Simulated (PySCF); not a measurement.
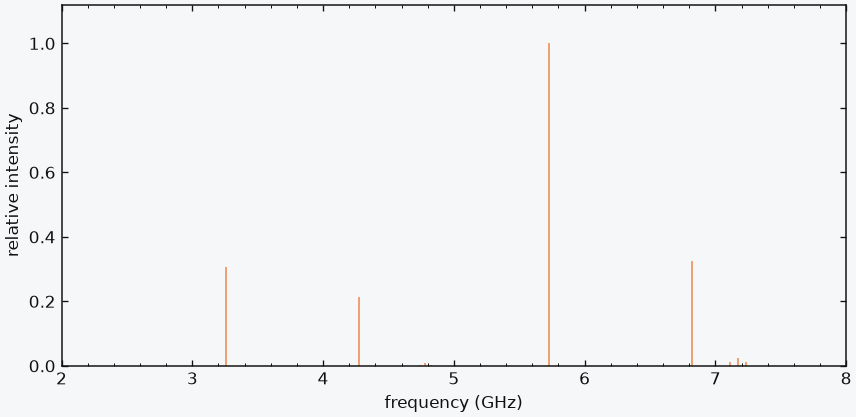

Simulated rotational absorption lines between 2 and 8 GHz at 1.5 K: rigid rotor with the equilibrium constants and dipole of one optimised conformer (PBE0-D3(BJ)/def2-SVP, PySCF), commonest isotopes; no centrifugal distortion, hyperfine structure, internal rotation or nuclear-spin weights; lines within 1 MHz of each other are summed.

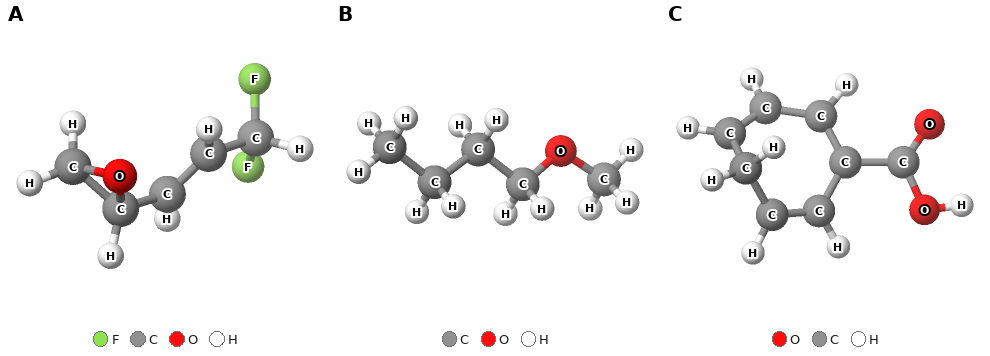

Which molecule gives this spectrum? The candidates are drawn in the second picture.

Structure B, C₅H₁₂O (n-BuOMe), SMILES CCCCOC. Rotational constants A, B, C = 16.61, 1.216, 1.175 GHz, |μa|, |μb|, |μc| = 0.07, 1.10, 0.00 D.

Known limits of this run: coarse grid, loose stop and no frequency check, small forces are noise and the end may be a saddle.

Run times: 3 timed runs behind this (PBE0-D3(BJ)/def2-SVP geometry optimisation; inputs of 14 to 18 atoms) took 85 s to 2.7 min of wall time each, on one thread of Intel Xeon Platinum 8488C (where recorded). Some hosts were shared with other jobs, which can slow a run.
